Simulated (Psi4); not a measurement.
## Run report: SiH₂O, single-point calculation

System: SiH₂O.
Method: MP2/def2-TZVPD, RHF (Psi4 1.11).

The geometry comes from this level: PBE0-D4/def2-TZVP.

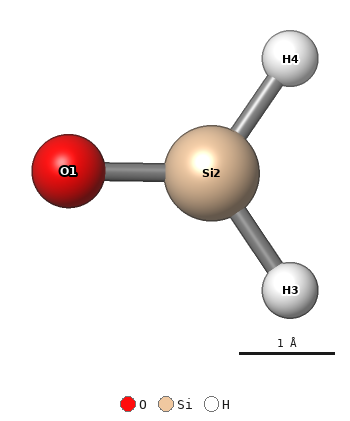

Fig. 1: The structure as given in the input (ball-and-stick view, seen on its broad side; atoms are numbered from 1 in the order of the input).

## Results in brief

| quantity | value |
| --- | --- |
| outcome | converged |
| total energy | −365.342418 hartree |
| SCF energy | −364.985744 hartree |
| MP2 energy | −365.342418 hartree |
| correlation energy | −0.356674 hartree |
| basis functions | 101 |
| HOMO of the SCF reference | −12.08 eV |
| LUMO of the SCF reference | 0.72 eV |
| hardware | 1 thread of Intel Xeon @ 2.50GHz (Skylake/Cascade Lake), 189 GiB of memory available, shared host |
| wall time | 15 s |
| peak memory | 0.22 GiB |

These settings are looser than, or depart from, a standard set-up, so the numbers are not reference values for this system.

## Input (h2osi.dat)
```
memory 1600 MB

molecule {
  O     -0.53517044     0.78140175     2.77695254
  Si    -0.01266117     0.01851932     0.06595144
  H      0.83129052    -2.54357136    -0.71091497
  H     -0.28345892     1.74365030    -2.13217799
  units au
  symmetry c1
}

set {
  basis           def2-TZVPD
  puream          true
  scf_type        direct
  num_frozen_docc 6
  ints_tolerance  0.0001
  maxiter         60
}

result, w = energy('mp2', return_wfn=True)
```

Command:
```bash
psi4 -n 1 h2osi.dat h2osi.out
```

## Log
```
Psi4 1.11 release

   => Loading Basis Set <=

    Name: DEF2-TZVPD
    Role: ORBITAL
    Keyword: BASIS

         ---------------------------------------------------------
                                   SCF
                              RHF Reference
                        1 Threads,   1525 MiB Core
         ---------------------------------------------------------

  ==> Geometry <==

    Molecular point group: c1
    Full point group: C1

    Geometry (in Bohr), charge = 0, multiplicity = 1:

       Center              X                  Y                   Z               Mass
    ------------   -----------------  -----------------  -----------------  -----------------
         O           -0.353336043382     0.515886342695     1.833285121588    15.994914619570
         SI           0.169173226618    -0.246996087305    -0.877715978412    27.976926534650
         H            1.013124916618    -2.809086767305    -1.654582388412     1.007825032230
         H           -0.101624523382     1.478134892695    -3.075845408412     1.007825032230

  Running in c1 symmetry.

  Rotational constants: A =      5.51980  B =      0.62280  C =      0.55966 [cm^-1]
  Rotational constants: A = 165479.36415  B =  18671.12838  C =  16778.05153 [MHz]
  Nuclear repulsion =   52.484790023665980

  Charge       = 0
  Multiplicity = 1
  Electrons    = 24
  Nalpha       = 12
  Nbeta        = 12

  ==> Algorithm <==

  SCF Algorithm Type is DIRECT.
  DIIS enabled.
  MOM disabled.
  Fractional occupation disabled.
  Guess Type is SAD.
  Energy threshold   = 1.00e-08
  Density threshold  = 1.00e-08
  Integral threshold = 1.00e-04

  ==> Primary Basis <==

  Basis Set: DEF2-TZVPD
    Blend: DEF2-TZVPD
    Number of shells: 39
    Number of basis functions: 101
    Number of Cartesian functions: 113
    Spherical Harmonics?: true
    Max angular momentum: 3

   => Loading Basis Set <=

    Name: (DEF2-TZVPD AUX)
    Role: JKFIT
    Keyword: DF_BASIS_SCF

  Starting with a DF guess...

  ==> Integral Setup <==

  DFHelper Memory: AOs need 0.020 GiB; user supplied 1.118 GiB.
  SCF_SUBTYPE=INCORE selected. In-core MEM_DF algorithm will be used.
  Using in-core AOs.

  ==> MemDFJK: Density-Fitted J/K Matrices <==

    J tasked:                   Yes
    K tasked:                   Yes
    wK tasked:                   No
    Memory [MiB]:              1144
    Algorithm:                 Core
    Schwarz Cutoff:           1E-04
    Mask sparsity (%):       3.2350
    Fitting Condition:        1E-10

   => Auxiliary Basis Set <=

  Basis Set: (DEF2-TZVPD AUX)
    Blend: DEF2-UNIVERSAL-JKFIT
    Number of shells: 75
    Number of basis functions: 241
    Number of Cartesian functions: 288
    Spherical Harmonics?: true
    Max angular momentum: 4

  Minimum eigenvalue in the overlap matrix is 3.2994597147E-04.
  Reciprocal condition number of the overlap matrix is 5.0157440892E-05.
    Using symmetric orthogonalization.

  ==> Pre-Iterations <==

  SCF Guess: Superposition of Atomic Densities via on-the-fly atomic UHF (no occupation information).

   -------------------------
    Irrep   Nso     Nmo
   -------------------------
     A        101     101
   -------------------------
    Total     101     101
   -------------------------

  ==> Iterations <==

                           Total Energy        Delta E     RMS |[F,P]|

   @DF-RHF iter SAD:  -364.12076167107108   -3.64121e+02   0.00000e+00
   @DF-RHF iter   1:  -364.82613301892928   -7.05371e-01   6.10449e-03 ADIIS/DIIS
   @DF-RHF iter   2:  -364.83658947741202   -1.04565e-02   6.20051e-03 ADIIS/DIIS
   @DF-RHF iter   3:  -364.98524378928079   -1.48654e-01   3.28153e-04 ADIIS/DIIS
   @DF-RHF iter   4:  -364.98606420320459   -8.20414e-04   7.96175e-05 DIIS
   @DF-RHF iter   5:  -364.98612818498265   -6.39818e-05   2.10299e-05 DIIS
   @DF-RHF iter   6:  -364.98613529271040   -7.10773e-06   8.09561e-06 DIIS
   @DF-RHF iter   7:  -364.98613696568486   -1.67297e-06   3.22633e-06 DIIS
   @DF-RHF iter   8:  -364.98613720687132   -2.41186e-07   6.69022e-07 DIIS
   @DF-RHF iter   9:  -364.98613721610741   -9.23609e-09   8.60635e-08 DIIS
   @DF-RHF iter  10:  -364.98613721622081   -1.13403e-10   1.64207e-08 DIIS
   @DF-RHF iter  11:  -364.98613721622479   -3.97904e-12   3.35221e-09 DIIS

  DF guess converged.

  ==> DirectJK: Integral-Direct J/K Matrices <==

    J tasked:                  Yes
    K tasked:                  Yes
    wK tasked:                  No
    Integrals threads:           1
    Screening Type:           CSAM
    Screening Cutoff:        1E-04
    Incremental Fock:           No

   @RHF iter  12:  -364.98569371351988   -3.64986e+02   2.01542e-04 ADIIS/DIIS
   @RHF iter  13:  -364.98574406082872   -5.03473e-05   9.19663e-06 DIIS
   @RHF iter  14:  -364.98574444606209   -3.85233e-07   1.20309e-06 DIIS
   @RHF iter  15:  -364.98574445399288   -7.93079e-09   7.44072e-07 DIIS
   @RHF iter  16:  -364.98574445616691   -2.17403e-09   1.53299e-07 DIIS
   @RHF iter  17:  -364.98574445642885   -2.61934e-10   5.72128e-08 DIIS
   @RHF iter  18:  -364.98574445650598   -7.71365e-11   2.53484e-08 DIIS
   @RHF iter  19:  -364.98574445652122   -1.52340e-11   5.38393e-09 DIIS
  Energy and wave function converged.

  ==> Post-Iterations <==

    Orbital Energies [Eh]
    ---------------------

    Doubly Occupied:

       1A    -68.824449     2A    -20.511368     3A     -6.173023
       4A     -4.281195     5A     -4.277626     6A     -4.277518
       7A     -1.246356     8A     -0.701812     9A     -0.551818
      10A     -0.524172    11A     -0.455334    12A     -0.444051

    Virtual:

      13A      0.026610    14A      0.059327    15A      0.079942
      16A      0.109307    17A      0.116673    18A      0.137690
      19A      0.142110    20A      0.150917    21A      0.166475
      22A      0.189551    23A      0.220195    24A      0.241253
      25A      0.242470    26A      0.270350    27A      0.308496
      28A      0.310363    29A      0.322088    30A      0.323847
      31A      0.360406    32A      0.379736    33A      0.380182
      34A      0.446787    35A      0.471159    36A      0.510831
      37A      0.514949    38A      0.534067    39A      0.572343
      40A      0.590084    41A      0.652780    42A      0.661649
      43A      0.666169    44A      0.673405    45A      0.696922
      46A      0.790274    47A      0.860953    48A      0.902845
      49A      0.927863    50A      1.038709    51A      1.067508
      52A      1.172062    53A      1.193023    54A      1.248461
      55A      1.264251    56A      1.286125    57A      1.288081
      58A      1.341739    59A      1.374103    60A      1.390602
      61A      1.396908    62A      1.475563    63A      1.487377
      64A      1.687516    65A      1.757906    66A      1.800188
      67A      1.844200    68A      2.040467    69A      2.066312
      70A      2.100514    71A      2.138723    72A      2.190602
      73A      2.260435    74A      2.417938    75A      2.637768
      76A      2.685906    77A      2.779889    78A      2.821798
      79A      3.134305    80A      3.236068    81A      3.253348
      82A      3.423429    83A      3.526621    84A      4.232074
      85A      5.636035    86A      5.641462    87A      5.705030
      88A      5.742784    89A      5.774758    90A      5.814608
      91A      5.965713    92A      6.683274    93A      6.870597
      94A      6.983967    95A      7.002334    96A      7.185476
      97A      7.199395    98A      7.265679    99A      7.515906
     100A     11.778181   101A     45.217609

    Final Occupation by Irrep:
              A
    DOCC [    12 ]
    NA   [    12 ]
    NB   [    12 ]

  @RHF Final Energy:  -364.98574445652122

   => Energetics <=

    Nuclear Repulsion Energy =             52.4847900236659797
    One-Electron Energy =                -610.4036263251875880
    Two-Electron Energy =                 192.9330918450003765
    Total Energy =                       -364.9857444565212745

Computation Completed

Properties will be evaluated at   0.000000,   0.000000,   0.000000 [a0]

Properties computed using the SCF density matrix

 Multipole Moments:

 ------------------------------------------------------------------------------------
     Multipole            Electronic (a.u.)      Nuclear  (a.u.)        Total (a.u.)
 ------------------------------------------------------------------------------------

 L = 1.  Multiply by 2.5417464519 to convert [e a0] to [Debye]
 Dipole X            :         -0.1338938            0.4532372            0.3193434
 Dipole Y            :          0.1955628           -0.6618064           -0.4662436
 Dipole Z            :          0.6955067           -2.3521705           -1.6566638
 Magnitude           :                                                    1.7503995

 ------------------------------------------------------------------------------------

	total time  =         12 seconds =       0.20 minutes

  //>>>>>>>>>>>>>>>>>>>>>>>>>>>>>>>>>>>//
  //               DFMP2               //
  //<<<<<<<<<<<<<<<<<<<<<<<<<<<<<<<<<<<//

   => Loading Basis Set <=

    Name: (DEF2-TZVPD AUX)
    Role: RIFIT
    Keyword: DF_BASIS_MP2

	 --------------------------------------------------------
	                          DF-MP2
	      2nd-Order Density-Fitted Moller-Plesset Theory
	              RMP2 Wavefunction,   1 Threads

	 --------------------------------------------------------

   => Auxiliary Basis Set <=

  Basis Set: (DEF2-TZVPD AUX)
    Blend: DEF2-TZVPD-RI
    Number of shells: 79
    Number of basis functions: 269
    Number of Cartesian functions: 333
    Spherical Harmonics?: true
    Max angular momentum: 4

	 --------------------------------------------------------
	                 NBF =   101, NAUX =   269
	 --------------------------------------------------------
	   CLASS    FOCC     OCC    AOCC    AVIR     VIR    FVIR
	   PAIRS       6      12       6      89      89       0
	 --------------------------------------------------------

	-----------------------------------------------------------
	 ==================> DF-MP2 Energies <====================
	-----------------------------------------------------------
	 Reference Energy          =    -364.9857444565212177 [Eh]
	 Singles Energy            =      -0.0000000000000000 [Eh]
	 Same-Spin Energy          =      -0.0834141201294242 [Eh]
	 Opposite-Spin Energy      =      -0.2732598907877528 [Eh]
	 Correlation Energy        =      -0.3566740109171770 [Eh]
	 Total Energy              =    -365.3424184674383923 [Eh]
	-----------------------------------------------------------
	 ================> DF-SCS-MP2 Energies <==================
	-----------------------------------------------------------
	 SCS Same-Spin Scale       =       0.3333333333333333 [-]
	 SCS Opposite-Spin Scale   =       1.2000000000000000 [-]
	 SCS Same-Spin Energy      =      -0.0278047067098081 [Eh]
	 SCS Opposite-Spin Energy  =      -0.3279118689453033 [Eh]
	 SCS Correlation Energy    =      -0.3557165756551113 [Eh]
	 SCS Total Energy          =    -365.3414610321763121 [Eh]
	-----------------------------------------------------------

	total time  =          0 seconds =       0.00 minutes

    Psi4 run time: 0:00:12.48
```

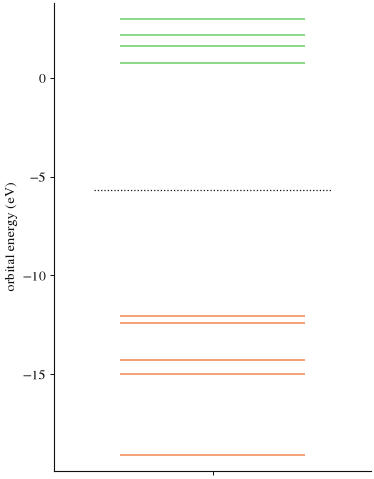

Fig. 2: Orbital energies near the frontier (SCF reference); the dotted line parts filled from empty levels, and levels within 0.02 eV of each other stand side by side. Highest filled −12.08 eV, lowest empty 0.72 eV, 12.80 eV apart.
